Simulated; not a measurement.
# A ladder of settings on glassy 77SiO2-6SrO-3MgO-10CaO-3Fe2O3 (mol %) (89 atoms), part 3 of 4

Aim: see how far forces, energy, pressure and gap of glassy 77SiO2-6SrO-3MgO-10CaO-3Fe2O3 (mol %) (89 atoms) move when the settings change, and what each change costs. A setting counts as converged where the r.m.s. difference of forces stays under 1 % of the r.m.s. force.

Kohn-Sham DFT, PBE, PAW (set soft_2), plane waves.

The cell: 24 Si, 2 Sr, 1 Mg, 3 Ca, 2 Fe and 57 O. The quench rate of 100 K/ps far exceeds what a furnace or splat quench reaches. The starting topology of bonds comes from the classical model. Without a Hubbard term or exact exchange, open shells on Fe are likely too delocalised. Only the Γ point is sampled in the main run, in a cell whose shortest periodic width is 11 Å.

So far. Step 5 (K-mesh 2×2×2): Forces differ from the reference by 4.7 meV/Å r.m.s., 0.50 % of their size, within a tolerance of 1 %; the energy by -0.87 meV/atom and the gap by -0.0052 eV. It took 2.8 min and 22 cycles; the reference's time can't be set against it, since the two runs asked for unlike analyses. Step 6 (RPW86 exchange with PBE correlation+rVV10): Forces differ from the reference by 53 meV/Å r.m.s., 5.7 % of their size; the pressure by -0.41 GPa and the gap by -0.066 eV.

## 7. Cutoff 600 eV

The basis is enlarged, to see how much basis error the reference still holds. It goes from 420 to 600 eV.

This step: Kohn-Sham DFT, PBE, PAW (set soft_2), plane waves.

The input, input.yaml:

```yaml
crystal:
  lattice:
    - [10.5227, 0.0, 0.0]
    - [0.0, 10.5227, 0.0]
    - [0.0, 0.0, 10.5227]
  atoms:
    [... the 89 atom lines of step 2 ...]
magnetization:
  spin_polarized: true
kpoints:
  mp_grid: { grid: [1, 1, 1] }
hamiltonian:
  xc: pbe
scf:
  occupations: { method: gaussian, width: 0.025 }
  lower_state_search: "off"
output:
  forces: true
  stress: true
  populations: intrinsic
  dos:
    method: { smearing: { sigma: 0.1 } }
    de: 0.1
    projected: { site_lists: { Ca: [Ca], Fe: [Fe], Mg: [Mg], O: [O], Si: [Si] } }
  eigenvalues: true
basis:
  ecutwfc: "600 eV"
```

On the command line:

```bash
> dft run input.yaml --threads 8 --pin off --max-ram 15872MiB --backend cpu --events-out ev --progress --plain --runs-dir out
```

Numbers of over 12 decimals in the logs are rounded to 6 here.

Log:

```text
[...]
Crystal: 89 atoms, lattice volume = 1165.149 Å³
Basis set: ecut = 600 eV, 38911 PW (Γ), exchange–correlation on 180×180×180 points (8 copies of the dense FFT grid, shifted against one another)
Bands: 359, of which v1, the nominal top of the filled ones, is band 265 counted from 1 (264 counted from 0)
Symmetry: 1 space group operations
[...]
k-points: 1
[...]
Starting moments: Σ|m| = 10 μB on 2 of 89 sites
[...]
SCF iter   1: F=—  HF=-71192.936448 eV  |F-HF|=—  |Δ(HF+E_count)|=         —  Δρ=1.29e-1 (↑1.29e-1 ↓1.29e-1)  dr2=8.09e2  dr2_m=6.37e1  M=-0.205 μB ∫|m|=1.020 μB  β_m=0.30  ethr=3.10e-3  ⟨swp⟩=7.0  Hψ=3418  notcnv=0  defer=158
[...]
SCF iter   3: F=—  HF=-71124.476460 eV  |F-HF|=—  |Δ(HF+E_count)|=    8.42e1  Δρ=4.04e-2 (↑3.73e-2 ↓4.04e-2)  dr2=8.63e1  dr2_m=9.93e-1  M=0.000 μB ∫|m|=6.192 μB  β_m=0.30  ethr=3.10e-3  ⟨swp⟩=4.0  Hψ=1903  notcnv=0  defer=176
[...]
SCF iter  11: F=—  HF=-71112.465704 eV  |F-HF|=—  |Δ(HF+E_count)|=   7.88e-1  Δρ=6.01e-3 (↑3.50e-3 ↓6.01e-3)  dr2=7.10e-1  dr2_m=9.52e-2  M=0.000 μB ∫|m|=9.556 μB  β_m=0.30  ethr=2.39e-4  ⟨swp⟩=2.5  Hψ=1225  notcnv=0  defer=176
[...]
SCF iter  13: F=—  HF=-71113.910184 eV  |F-HF|=—  |Δ(HF+E_count)|=   5.95e-1  Δρ=1.23e-2 (↑4.14e-3 ↓1.23e-2)  dr2=3.08e0  dr2_m=3.18e-1  M=0.000 μB ∫|m|=9.294 μB  β_m=0.42  ethr=1.05e-4  ⟨swp⟩=3.5  Hψ=1239  notcnv=0  defer=177
[...]
SCF iter  24: F=—  HF=-71114.105853 eV  |F-HF|=—  |Δ(HF+E_count)|=   3.41e-8  Δρ=2.96e-6 (↑2.96e-6 ↓1.92e-6)  dr2=2.20e-7  dr2_m=2.08e-8  M=0.000 μB ∫|m|=9.951 μB  β_m=0.63  ethr=2.23e-10  ⟨swp⟩=2.0  Hψ=1068  notcnv=0  defer=177
SCF iter  25: F=-71114.105853 eV  HF=-71114.105853 eV  |F-HF|=4.81e-8  |Δ(HF+E_count)|=   2.49e-8  Δρ=1.67e-6 (↑8.05e-7 ↓1.67e-6)  dr2=6.24e-8  dr2_m=5.28e-9  M=0.000 μB ∫|m|=9.951 μB  ethr=1.89e-11  ⟨swp⟩=18.0  Hψ=5292  notcnv=0
SCF 1 converged in 25 iterations: F = -71114.105853 eV  dr2 = 6.24e-8
[...]
SCF converged after 25 iterations
Magnetization: 0.0000 μB (265.0000 up, 265.0000 down)
Absolute magnetization: 9.9532 μB (∫|ρ↑−ρ↓|, with the PAW one-centre terms)
[...]
Per-site moments (μB) at R_I (Å): [(-3.8135384899082916e-5, 0.654792), (3.923518366467064e-5, 0.638203), (2.330956755745449e-5, 0.636478), (2.0497508056848383e-5, 0.650475), (-3.872334652820629e-6, 0.652805), [...]
Free energy (F): -71114.105853 eV
[...]
Internal energy: -71114.105853 eV  (E = F + TS)
E sigma→0 (E₀):  -71114.105853 eV
Fermi energy:    5.434914 eV
[...]
Σ components = -71114.105853   (vs F -71114.105853, Δ=0.00e0)
--- Forces (eV/Å), atoms counted from 1 ---
  atom   1  Si    -0.15205496    -0.05314442     0.14270720
  atom   2  Si    -1.08706672     1.64168289    -1.97134332
  atom   3  Si    -0.62919979    -0.08155900    -1.34907358
  atom   4  Si    -0.82626290    -0.61231269     1.94083134
[...]
atom  89  O     -0.17911861    -1.20119753     0.37457506
  max |Σ_I F_I| component: 4.03e-5 eV/Å
--- Stress (GPa, compression-positive) ---
        3.818148       1.015691       0.497650
        1.015691       5.847559       0.735436
        0.497652       0.735436       6.308942
  P = ⅓ Tr σ = 5.3249 GPa (53.249 kbar)
--- Band table (eV) ---
[...]
--- intrinsic populations: 89 sites ---
  site symbol       q [e]    m [muB]
     0     Si      2.2463    -0.0001
     1     Si      2.3523     0.0000
     2     Si      2.3267     0.0001
[...]
88      O      6.9214     0.0028
  spilling = 0.000000 (of n_electrons = 530.000000)
```

Elapsed: 42 s, on 8 threads of Intel Xeon Platinum 8488C (Sapphire Rapids), shared host; peak memory 4.2 GiB.

Forces differ from the reference by 0.62 meV/Å r.m.s., 0.067 % of their size, well within a tolerance of 1 %; the energy by -3.6 meV/atom. It took 42 s and 25 cycles; the reference's time can't be set against it, since the two runs asked for unlike analyses.

## 8. Support functions medium

The cell is solved in localised support functions. Besides, the program derives a nominal cutoff of 464 eV for this run, against the reference's 420.

This step: Kohn-Sham DFT, PBE, PAW (set soft_2), localised support functions (medium).

input.yaml, the sections that differ from step 7:

```yaml
scf:
  occupations: { method: gaussian, width: 0.025 }
  eigensolver: { kind: { support_functions: { accuracy: medium } } }
  max_iter: 150
  lower_state_search: "off"
output:
  forces: true
  stress: true
  populations: true
  dos:
    method: { smearing: { sigma: 0.15 } }
    de: 0.1
    projected: { site_lists: { Ca: [Ca], Fe: [Fe], Mg: [Mg], O: [O], Si: [Si] } }
# crystal, magnetization, kpoints, hamiltonian: as in step 7
# basis: removed
```

Log:

```text
Warning: scf.eigensolver.kind.support_functions: disabling space-group detection — the functions' gradient is summed over unrotated k-points, so no spatial operation reduces the k-mesh or symmetrises the density; time reversal is kept, so that k and −k are solved as one point where they differ and the mesh holds both, and exact exchange and, on two spinor components, a DFT+U term hold to it where the run has them: [...]
Warning: basis.ecutwfc = 464 eV, auto-derived: no grid that the accuracy of the support functions lays serves the files at the lower one that their records recommend; a deck with other species or settings can derive another value
settings of this run that can trade accuracy for cost: scf.eigensolver.kind.support_functions [...]
no check for spin states of lower energy is made in this run (scf.lower_state_search: off)
[...]
Crystal: 89 atoms, lattice volume = 1165.149 Å³
Basis set: ecut = 464 eV, 26529 PW (Γ), exchange–correlation on 150×150×150 points (8 copies of the dense FFT grid, shifted against one another)
Bands: 324, of which v1, the nominal top of the filled ones, is band 265 counted from 1 (264 counted from 0)
Symmetry: 1 space group operations
k-points: 1
[...]
Starting moments: Σ|m| = 10 μB on 2 of 89 sites
Other spin states: not tried
[...]
SCF iter   1: F=—  HF=-71134.126480 eV  |F-HF|=—  |Δ(HF+E_count)|=         —  Δρ=1.30e-1 (↑1.30e-1 ↓1.30e-1)  dr2=8.01e2  dr2_m=6.49e1  M=-0.170 μB ∫|m|=0.925 μB  β_m=0.30  ethr=1.00e-1
[...]
SCF iter   2: F=—  HF=-71157.455111 eV  |F-HF|=—  |Δ(HF+E_count)|=    2.33e1  Δρ=1.25e-1 (↑8.70e-2 ↓1.25e-1)  dr2=6.17e2  dr2_m=1.85e1  M=2.000 μB ∫|m|=3.600 μB  β_m=0.30  ethr=1.00e-1
[...]
SCF iter  10: F=—  HF=-71047.995320 eV  |F-HF|=—  |Δ(HF+E_count)|=         —  Δρ=2.20e-2 (↑2.20e-2 ↓2.18e-2)  dr2=1.09e1  dr2_m=6.75e-2  M=0.000 μB ∫|m|=9.825 μB  β_m=0.30  ethr=5.84e-4
[...]
SCF iter  11: F=—  HF=-71112.069267 eV  |F-HF|=—  |Δ(HF+E_count)|=    6.41e1  Δρ=1.01e-2 (↑1.01e-2 ↓9.96e-3)  dr2=3.33e0  dr2_m=1.02e-2  M=0.000 μB ∫|m|=9.930 μB  β_m=0.30  ethr=5.84e-4
[...]
SCF iter  25: F=—  HF=-71114.180195 eV  |F-HF|=—  |Δ(HF+E_count)|=   9.57e-4  Δρ=1.13e-5 (↑9.42e-6 ↓1.13e-5)  dr2=3.67e-6  dr2_m=1.20e-7  M=0.000 μB ∫|m|=9.954 μB  β_m=0.30  ethr=1.41e-9  κ⁻¹=3.1e-5(r=8)
SCF iter  26: F=-71114.181991 eV  HF=-71114.181992 eV  |F-HF|=8.80e-7  |Δ(HF+E_count)|=   1.80e-3  Δρ=6.13e-6 (↑6.13e-6 ↓6.07e-6)  dr2=1.71e-6  dr2_m=1.20e-8  M=0.000 μB ∫|m|=9.954 μB  ethr=6.92e-10
SCF 1 converged in 26 iterations: F = -71114.206940 eV  dr2 = 1.71e-6
[...]
output.dos: on the support functions the solved levels are converged up to 6.035 eV from the Fermi level, so that the curves end at 5.232 eV, below the run's highest bands: a larger scf.n_extra_bands or scf.max_iter (beside forces or a stress its default or more) can extend them
this state was not tested for a lower state beside it, because the mixer in use, unlike msr1, does not test its closes by its own steps (another_mixer; see scf.mixing.algorithm and scf.lower_state_search)
SCF converged after 26 iterations
Magnetization: 0.0000 μB (265.0000 up, 265.0000 down)
Absolute magnetization: 9.9555 μB (∫|ρ↑−ρ↓|, with the PAW one-centre terms)
[...]
Per-site moments (μB) at R_I (Å): [(-3.831131689358788e-5, 0.654792), (3.837052387868328e-5, 0.638203), (2.4782962646847236e-5, 0.636478), (2.17750206416773e-5, 0.650475), (-4.62741836873712e-6, 0.652805), [...]
Free energy (F): -71114.206940 eV
[...]
Internal energy: -71114.206940 eV  (E = F + TS)
E sigma→0 (E₀):  -71114.206940 eV
Fermi energy:    5.435538 eV
[...]
Σ components = -71114.206940   (vs F -71114.206940, Δ=0.00e0)
--- Forces (eV/Å), atoms counted from 1 ---
  atom   1  Si    -0.15245761    -0.05312075     0.14291625
  atom   2  Si    -1.08706863     1.64261515    -1.97231566
  atom   3  Si    -0.62922638    -0.08148960    -1.34956587
  atom   4  Si    -0.82663082    -0.61283041     1.94127286
[...]
atom  89  O     -0.17933747    -1.20109607     0.37488687
  max |Σ_I F_I| component: 2.42e-3 eV/Å
--- Stress (GPa, compression-positive) ---
        3.812296       1.016077       0.497649
        1.016078       5.842254       0.736058
        0.497650       0.736057       6.303433
  P = ⅓ Tr σ = 5.3193 GPa (53.193 kbar)
--- Band table (eV) ---
[...]
guard bands above this table: 22 of the run's 324 bands (output.publish_guard_bands: true publishes all)
--- Löwdin populations: 89 sites ---
  site symbol       q [e]    m [muB]
     0     Si      2.2275    -0.0001
     1     Si      2.3328     0.0000
     2     Si      2.3087     0.0001
[...]
88      O      6.8204     0.0028
  spilling = 0.012686 (of n_electrons = 530.000000)
[...]
```

Wall time 3.1 min (8 threads); peak memory 3.8 GiB; 24 min of CPU time.

The program notes that the band table was not solved further than the SCF left it, the stability of the SCF solution was not settled and it switched symmetry off.

Keys that differ from the reference: support_functions.accuracy = "medium" and scf.max_iter = 150.

Forces differ from the reference by 0.72 meV/Å r.m.s., 0.077 % of their size, well within a tolerance of 1 %; the energy by -4.7 meV/atom. It took 3.1 min and 26 cycles; the reference's time can't be set against it, since the two runs asked for unlike analyses.

## 9. Another setting: hamiltonian.xc = "pbesol"

PBEsol restores the gradient expansion of exchange for slowly varying densities and usually gives shorter bonds in solids than PBE. Changed here: hamiltonian.xc = "pbesol".

This step: Kohn-Sham DFT, PBEsol, PAW (set soft_2), plane waves.

input.yaml, the sections that differ from step 8:

```yaml
hamiltonian:
  xc: pbesol
scf:
  occupations: { method: gaussian, width: 0.025 }
  lower_state_search: "off"
output:
  forces: true
  stress: true
  populations: true
  dos:
    method: { smearing: { sigma: 0.15 } }
    de: 0.1
    projected: { site_lists: { Ca: [Ca], Fe: [Fe], Mg: [Mg], O: [O], Si: [Si] } }
  eigenvalues: true
# crystal, magnetization, kpoints: as in step 8
```

Log:

```text
[...]
Crystal: 89 atoms, lattice volume = 1165.149 Å³
Basis set: ecut = 420 eV, 22887 PW (Γ), exchange–correlation on 144×144×144 points (8 copies of the dense FFT grid, shifted against one another)
Bands: 359, of which v1, the nominal top of the filled ones, is band 265 counted from 1 (264 counted from 0)
Symmetry: 1 space group operations
[...]
k-points: 1
[...]
Starting moments: Σ|m| = 10 μB on 2 of 89 sites
[...]
SCF iter   1: F=—  HF=-70223.060885 eV  |F-HF|=—  |Δ(HF+E_count)|=         —  Δρ=1.27e-1 (↑1.26e-1 ↓1.27e-1)  dr2=7.89e2  dr2_m=6.36e1  M=-0.183 μB ∫|m|=1.101 μB  β_m=0.30  ethr=3.10e-3  ⟨swp⟩=7.0  Hψ=3419  notcnv=0  defer=150
[...]
SCF iter   3: F=—  HF=-70158.221010 eV  |F-HF|=—  |Δ(HF+E_count)|=    8.26e1  Δρ=3.93e-2 (↑3.66e-2 ↓3.93e-2)  dr2=8.31e1  dr2_m=9.66e-1  M=0.000 μB ∫|m|=6.207 μB  β_m=0.30  ethr=3.10e-3  ⟨swp⟩=3.0  Hψ=1643  notcnv=0  defer=176
[...]
SCF iter  11: F=—  HF=-70146.199176 eV  |F-HF|=—  |Δ(HF+E_count)|=    1.04e0  Δρ=1.42e-2 (↑3.07e-3 ↓1.42e-2)  dr2=3.13e0  dr2_m=5.62e-1  M=0.000 μB ∫|m|=9.044 μB  β_m=0.30  ethr=2.34e-4  ⟨swp⟩=2.5  Hψ=1227  notcnv=0  defer=176
[...]
SCF iter  13: F=—  HF=-70147.147896 eV  |F-HF|=—  |Δ(HF+E_count)|=   1.62e-1  Δρ=4.40e-3 (↑2.03e-3 ↓4.40e-3)  dr2=3.52e-1  dr2_m=4.43e-2  M=0.000 μB ∫|m|=9.936 μB  β_m=0.30  ethr=2.34e-4  ⟨swp⟩=3.0  Hψ=1375  notcnv=0  defer=176
[...]
SCF iter  23: F=—  HF=-70147.698394 eV  |F-HF|=—  |Δ(HF+E_count)|=   1.61e-6  Δρ=3.60e-6 (↑3.29e-6 ↓3.60e-6)  dr2=6.71e-7  dr2_m=1.91e-8  M=0.000 μB ∫|m|=9.951 μB  β_m=0.71  ethr=5.30e-10  ⟨swp⟩=2.0  Hψ=1065  notcnv=0  defer=177
SCF iter  24: F=-70147.698394 eV  HF=-70147.698394 eV  |F-HF|=7.32e-8  |Δ(HF+E_count)|=   6.40e-7  Δρ=1.12e-6 (↑1.12e-6 ↓9.37e-7)  dr2=6.62e-8  dr2_m=1.55e-9  M=0.000 μB ∫|m|=9.951 μB  ethr=1.89e-11  ⟨swp⟩=16.0  Hψ=5449  notcnv=0
SCF 1 converged in 24 iterations: F = -70147.698394 eV  dr2 = 6.62e-8
[...]
SCF converged after 24 iterations
Magnetization: 0.0000 μB (265.0000 up, 265.0000 down)
Absolute magnetization: 9.9532 μB (∫|ρ↑−ρ↓|, with the PAW one-centre terms)
[...]
Per-site moments (μB) at R_I (Å): [(-3.9721600097920034e-5, 0.654792), (3.850169663437847e-5, 0.638203), (2.2882232475712145e-5, 0.636478), (1.9918069263213605e-5, 0.650475), (-4.280598172305196e-6, 0.652805), [...]
Free energy (F): -70147.698394 eV
[...]
Internal energy: -70147.698394 eV  (E = F + TS)
E sigma→0 (E₀):  -70147.698394 eV
Fermi energy:    5.321800 eV
[...]
Σ components = -70147.698394   (vs F -70147.698394, Δ=0.00e0)
--- Forces (eV/Å), atoms counted from 1 ---
  atom   1  Si    -0.18180717    -0.02616945     0.13800717
  atom   2  Si    -1.11390769     1.62581006    -2.01210734
  atom   3  Si    -0.62231561    -0.04769086    -1.36546343
  atom   4  Si    -0.79110365    -0.62610710     1.94603387
[...]
atom  89  O     -0.19336589    -1.09466189     0.37684239
  max |Σ_I F_I| component: 1.38e-4 eV/Å
--- Stress (GPa, compression-positive) ---
        0.666483       1.012980       0.489604
        1.012980       2.590484       0.785571
        0.489604       0.785571       3.144966
  P = ⅓ Tr σ = 2.1340 GPa (21.340 kbar)
--- Band table (eV) ---
[...]
--- Löwdin populations: 89 sites ---
  site symbol       q [e]    m [muB]
     0     Si      2.2534    -0.0001
     1     Si      2.3586     0.0000
     2     Si      2.3355     0.0000
[...]
88      O      6.8057     0.0028
  spilling = 0.012907 (of n_electrons = 530.000000)
```

Wall time 19 s (8 threads); peak memory 2.6 GiB.

Forces differ from the reference by 58 meV/Å r.m.s., 6.2 % of their size; the pressure by -3.2 GPa and the gap by -0.017 eV.

## 10. The ladder side by side

Differences are against the plane-wave reference (Kohn-Sham DFT, PBE, PAW (set soft_2), plane waves), whose r.m.s. force component is 0.930 eV/Å. Energies are set beside the reference only for runs with its functional, potentials and electron count. The program adds a Pulay correction for the finite basis to its stress, so pressure follows the cutoff otherwise than in a code without one. Times are for 8 threads of Intel Xeon Platinum 8488C (Sapphire Rapids), shared host. The reference's time includes ELF and grids, which some other runs skip.

```
                                      run  Δ force, r.m.s. (meV/Å)  share of r.m.s. force (%)  Δ energy (meV/atom)  Δ pressure (GPa)  Δ gap (eV)  cycles     time  host memory (GiB)  moment (μB)
                                reference                        -                          -                    -                 -           -      22     27 s                2.6          0.0
              own harder PAW set (930 eV)                     4.90                      0.527                    -           -0.0827      0.0022      22     77 s                8.2          0.0
                          functional RPBE                     62.8                       6.75                    -              3.43      0.0448      21     25 s                2.6          0.0
                             k-mesh 2×2×2                     4.67                      0.502               -0.867            0.0054     -0.0052      22  2.8 min                 12          0.0
rPW86 exchange with PBE correlation+rVV10                     52.7                       5.67                    -            -0.408     -0.0663      27     38 s                3.0          0.0
                            cutoff 600 eV                    0.621                     0.0668                -3.55            0.0015      1.0e-4      25     42 s                4.2          0.0
                 support functions medium                    0.721                     0.0775                -4.69           -0.0041      7.0e-4      26  3.1 min                3.8          0.0
                hamiltonian.xc = "pbesol"                     57.6                       6.20                    -             -3.19     -0.0165      24     19 s                2.6          0.0
```

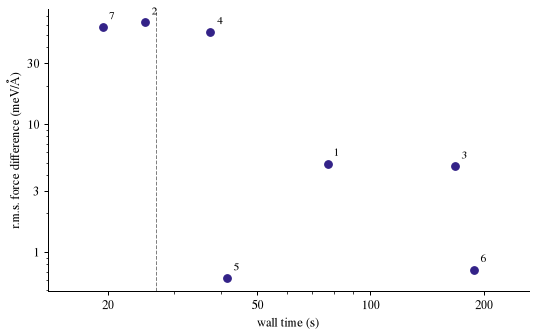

Force difference from the reference against wall time; the dashed line marks the reference's time. Points: 1 own harder PAW set (930 eV); 2 functional RPBE; 3 k-mesh 2×2×2; 4 rPW86 exchange with PBE correlation+rVV10; 5 cutoff 600 eV; 6 support functions medium; 7 hamiltonian.xc = "pbesol".

[end of part 3 of 4]

[Logs are printed without paths, hosts, clocks, repeated set-up lines and the standing remarks that a program may print on its own settings, such as how far it seeks lower states.]

[Hosts, paths, dates, database ids (printed as entryN), source tags and the programs' standing remarks are cut or masked in the printed files.]
